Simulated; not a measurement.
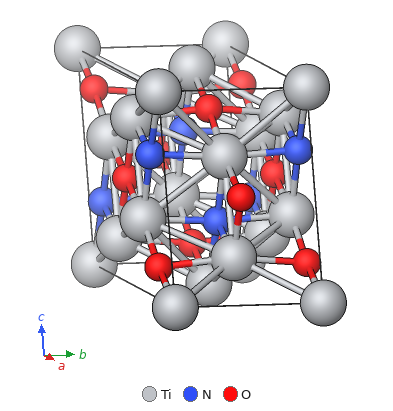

An orthographic ball-and-stick view of the structure, slightly off an axis. The edges of the conventional unit cell are marked.

Ti$_{5}$N$_{2}$O$_{3}$, space group C2/m (No. 12), a = 9.432 Å, b = 4.121 Å, c = 5.973 Å, α = 90.00°, β = 109.20°, γ = 90.00°. Origin of the cell: a structure type filled with these elements by a generator (whether the compound takes this form wasn't checked). Earlier steps of the study, as a rule a relaxation of our own, may have changed the cell and positions, so they can lie some per cent off the listed ones. A calculation with the program used it as input.

This one geometry was computed with an electronic-structure code (DFT, plane waves, PAW) at three levels of theory: LDA, PBE and r2SCAN.

Q: Which level gives the highest pressure at this volume, and what does that say about its equilibrium volume?

A: Highest: PBE (0.0 GPa), which points to the largest equilibrium volume. Lowest, with the smallest volume: LDA (-13.3 GPa). Levels within 0.5 GPa of each other can't be told apart.

Q: How does the band gap change with the level of theory?

A: All levels give a metal.

Q: Collect the results in a table.

A:
| level | cutoff (eV) | k-mesh of the run's cell | gap (eV) | pressure (GPa) |
| --- | --- | --- | --- | --- |
| LDA | 420 | 10×10×8 | metal | -13.3 |
| PBE | 420 | 10×10×8 | metal | 0.0 |
| r2SCAN | 500 | 10×10×8 | metal | -3.3 |

Gaps are taken on the k-mesh, the band path or extra points of each run.

Wall times with 10 atoms in the input: PBE single point, 52 s; LDA single point, 54 s; r2SCAN single point, 77 s. They ran on 4 threads of Intel Xeon 6975P-C (Granite Rapids). Launch command: `dft run input.yaml --threads 4 --pin off --max-ram 8192MiB --backend cpu --events-out ev --progress --plain --runs-dir out`. Each time covers all that its run computed. The hosts were shared with other jobs. The program was a development build.
